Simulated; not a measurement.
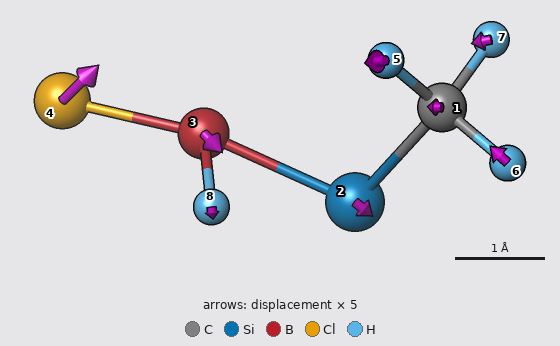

This is a relaxation of CH$_{4}$BClSi. The starting structure is drawn; purple arrows show the displacements, magnified 5 times. The two geometries are superimposed by the best rigid fit.

A ball-and-stick model, seen at a tilt.



Computed with RKS PBE0-D4/def2-TZVP. (force threshold 0.005 eV/Å; at most 200 steps)

Atoms of which element are displaced furthest, and by how much?

Answer. Chlorine: up to 0.14 Å, against 0.07 Å for hydrogen.

What did the optimiser do to the structure, and how much energy did it gain?

Answer. The atom that moves furthest after the best rigid fit is Cl4 (0.14 Å). Largest moves by element: Cl 0.14 Å, H 0.07 Å, B 0.07 Å, Si 0.06 Å, C 0.04 Å. Some distances before and after: B3–H8 1.336 → 1.298 Å, C1–Si2 1.936 → 1.916 Å, C1–H5 1.106 → 1.089 Å, B3–Cl4 1.729 → 1.713 Å. Among the angles between lasting bonds that change: C1–Si2–B3 106.5° → 103.3°, Si2–B3–H8 68.1° → 70.8°, Si2–B3–Cl4 161.7° → 163.9°. The energy falls by 0.77 kcal/mol in 7 geometry steps. Largest force component: 0.46 eV/Å at the start, 0.0034 eV/Å at the end. Cost: 16 s on 2 threads of Intel Xeon 6975P-C, on a shared host.
